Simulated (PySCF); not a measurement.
# C2H2Cl2 (cis-1,2-Dichloroethene) at 5 levels

We compute a comparison of 5 runs (HF/STO-3G, HF/3-21G, B3LYP/6-31G*, B2PLYP/6-311+G**, SCS-MP2/6-311+G**) of C2H2Cl2 (cis-1,2-Dichloroethene). Input form: a Python script.

Program for the calculation: PySCF 2.14.0.

1 further run of the same task is left out (set aside as unsound or not needed).

## 1. Starting point

C2H2Cl2: 6 atoms, total charge 0, spin state singlet. SMILES: `Cl/C=C\Cl`. The coordinates come from a PBE0-D4/def2-TZVP relaxation.

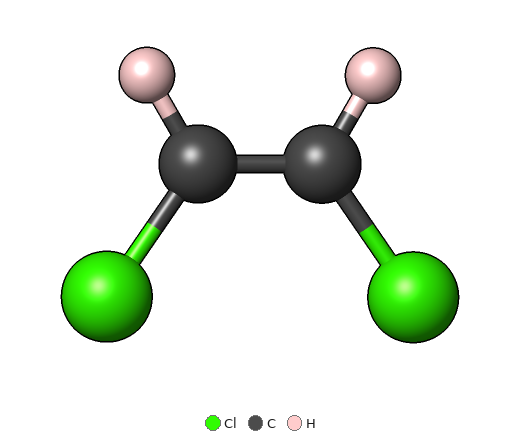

The structure, seen from a chosen angle (chlorine green, carbon dark grey, hydrogen pink).

## 2. The energy at HF/STO-3G (run 1)

File run.py:

```python
from pyscf import gto

mol = gto.M(
    atom=[
    ('Cl', (0.715370, -1.874620, -0.448160)),
    ('C', (0.641760, -0.223420, -0.028920)),
    ('C', (-0.475600, 0.475660, 0.100770)),
    ('Cl', (-2.046720, -0.146510, -0.127570)),
    ('H', (1.602850, 0.246110, 0.133560)),
    ('H', (-0.437660, 1.522780, 0.370320)),
],
    charge=0,
    max_memory=1860,
    verbose=3,
    basis='sto-3g',
)

mf = mol.RHF()
mf.conv_tol = 1e-10
mf.kernel()
if not mf.converged:
    mf = mf.newton().run(mf.mo_coeff, mf.mo_occ)

e_tot = mf.e_tot
print('E = %.10f Eh' % e_tot)
```

The run is started by

```
OMP_NUM_THREADS=1 python run.py
```

Output:

```text
converged SCF energy = -985.070693234119
E = -985.0706932341 Eh
```

Run time: 0.68 s. Hardware: 1 thread of Arm Neoverse V2, shared host; peak memory 0.12 GiB.

## 3. A single-point energy at HF/3-21G (run 2)

File calc.py:

```python
# cis-1,2-Dichloroethene
from pyscf import gto, scf

mol = gto.Mole()
mol.atom = '''
Cl   0.715370  -1.874620  -0.448160
C    0.641760  -0.223420  -0.028920
C   -0.475600   0.475660   0.100770
Cl  -2.046720  -0.146510  -0.127570
H    1.602850   0.246110   0.133560
H   -0.437660   1.522780   0.370320
'''
mol.basis = '3-21g'
mol.verbose = 3
mol.max_memory = 1860
mol.build()

hf = scf.RHF(mol)
hf.conv_tol = 1e-10
hf.kernel()
if not hf.converged:
    hf = hf.newton().run(hf.mo_coeff, hf.mo_occ)

e_final = hf.e_tot
print('E(%s) = %.9f' % ('HF', e_final))
```

The run is started by

```
OMP_NUM_THREADS=1 python calc.py
```

Output:

```text
converged SCF energy = -991.010796629175
E(HF) = -991.010796629
```

It took 0.62 s on 1 thread of Arm Neoverse V2, shared host; peak memory 0.1 GiB.

Runs 3 to 4 aren't shown in full; the table further down has their settings and results.

## 4. The energy at SCS-MP2/6-311+G(d,p) (run 5)

File run.py:

```python
from pyscf import gto, mp

mol = gto.Mole()
mol.atom = [
    ('Cl', (0.715370, -1.874620, -0.448160)),
    ('C', (0.641760, -0.223420, -0.028920)),
    ('C', (-0.475600, 0.475660, 0.100770)),
    ('Cl', (-2.046720, -0.146510, -0.127570)),
    ('H', (1.602850, 0.246110, 0.133560)),
    ('H', (-0.437660, 1.522780, 0.370320)),
]
mol.verbose = 4
mol.basis = '6-311+g**'
mol.charge = 0
mol.max_memory = 1860
mol.build()

calc0 = mol.RHF()
calc0.conv_tol = 1e-10
calc0.kernel()
if not calc0.converged:
    calc0 = calc0.newton().run(calc0.mo_coeff, calc0.mo_occ)

pt = mp.MP2(calc0, frozen=12).run()
etot = calc0.e_tot + 1.2 * pt.e_corr_os + pt.e_corr_ss / 3
print('Final energy', etot)
```

The run is started by

```
OMP_NUM_THREADS=1 python run.py
```

Output:

```text
PySCF version 2.14.0

[... 60 lines left out ...]
converged SCF energy = -995.900939279821
[... 1 line left out ...]
******** <class 'pyscf.mp.mp2.RMP2'> ********
nocc = 12, nmo = 104
frozen orbitals 12
E(RMP2) = -996.459004630341  E_corr = -0.558065350520008
E(SCS-RMP2) = -996.445368664544  E_corr = -0.544429384722829
E_corr(same-spin) = -0.144518118347517
E_corr(oppo-spin) = -0.413547232172492
Final energy -996.4453686645439
```

Wall time 3.3 s (1 thread of Arm Neoverse V2, shared host); peak memory 0.36 GiB.

## 5. The series

| run | level | integration grid | frozen core orbitals | energy (Eh) | dipole moment (D) of the reference | HOMO energy (eV) | LUMO energy (eV) | wall time |
| --- | --- | --- | --- | --- | --- | --- | --- | --- |
| 1 | HF/STO-3G | – | – | -985.070693 | 2.82 | -8.85 | 6.90 | 0.68 s |
| 2 | HF/3-21G | – | – | -991.010797 | 2.68 | -10.20 | 3.74 | 0.62 s |
| 3 | B3LYP/6-31G* (spherical functions) | 5 | – | -997.769274 | 1.96 | -6.98 | -0.30 | 10 s |
| 4 | B2PLYP/6-311+G** | 5 | 12 | -997.452184 | 2.02 | -8.39 | 0.79 | 20 s |
| 5 | SCS-MP2/6-311+G** | – | 12 | -996.445369 | 2.20 | -10.03 | 1.79 | 3.3 s |

## 6. Results

```
                                           quantity          value
                                run 5: total energy  -996.44537 Eh
        run 5: dipole moment (Hartree–Fock density)         2.20 D
         run 5: HOMO energy (Hartree–Fock orbitals)      -10.03 eV
         run 5: LUMO energy (Hartree–Fock orbitals)        1.79 eV
       run 5: HOMO–LUMO gap (Hartree–Fock orbitals)       11.82 eV
run 5: correlation energy (12 core orbitals frozen)     -544.4 mEh
```

Over runs 1, 2, 3, 4 the dipole moment (its size) runs from 1.96 D (B3LYP/6-31G*) to 2.82 D (HF/STO-3G). The two ends differ in method and basis. Over runs 1, 2, 3, 4 the HOMO–LUMO gap runs from 6.68 eV (B3LYP/6-31G*) to 15.76 eV (HF/STO-3G). Totals of different functionals can't be ranked against each other. In run 1 the basis is minimal, so the values are rough. All runs together took 35 s, the longest 20 s.
